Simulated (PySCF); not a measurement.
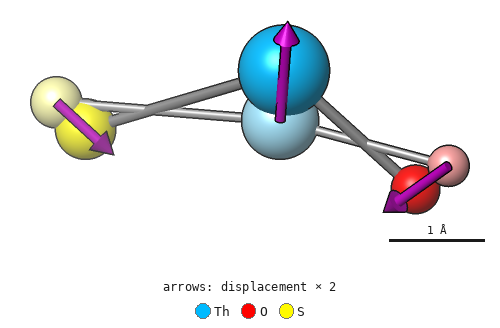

A relaxation of ThSO. The starting structure is drawn faded, the final one solid; purple arrows show the displacements, magnified 2 times. The two geometries are superimposed by the best rigid fit.

Style: ball-and-stick. Shown at a tilt.

The start is a saddle point found before, displaced along its imaginary mode.

The calculation used RKS B3LYP, Th Stuttgart RSC 1997 with ECP60, O def2-SVP, S def2-SVP; non-relativistic Hamiltonian with scalar-relativistic core potentials; density fitting (PySCF 2.14.0).

Input
```
mol = gto.M(atom='''
Th    -0.03013    -0.00000     0.17877
O      0.25000     0.00000     2.05123
S      0.09358     0.00000    -2.32363''',
    basis={'Th': 'Stuttgart RSC 1997', 'O': 'def2-SVP', 'S': 'def2-SVP'},
    ecp={'Th': 'Stuttgart RSC 1997'},
    charge=0, spin=0)
mf = dft.RKS(mol, xc='B3LYP')
mf.grids.atom_grid = (50, 194)  # f atoms: at least (60, 302), unpruned
mf = mf.density_fit()  # Th AutoAux, O def2-universal-JKFIT, S def2-universal-JKFIT
mf.conv_tol = 1e-08; mf.max_cycle = 55
mf.kernel(dm0)
# quasi-Newton relaxation in Cartesian coordinates to a largest gradient under 0.00045 Eh/bohr, steps kept in the point group
```

Command:
```bash
OMP_NUM_THREADS=2 python run.py
```

Question: Describe the change and its energy.

Answer: The atom that moves furthest after the best rigid fit is Th1 (0.61 Å). Largest moves by element: Th 0.61 Å, O 0.50 Å, S 0.42 Å. Among the contacts that change: Th1–S3 2.505 → 2.460 Å, Th1–O2 1.893 → 1.876 Å. Among the angles between lasting bonds that change: O2–Th1–S3 168.7° → 115.7°. The energy falls by 0.460 eV in 11 geometry steps. The largest force component goes from 0.75 to 0.00066 eV/Å. Cost: 63 s on 2 threads of Arm Neoverse V1 (shared host), peak memory 0.93 GiB.
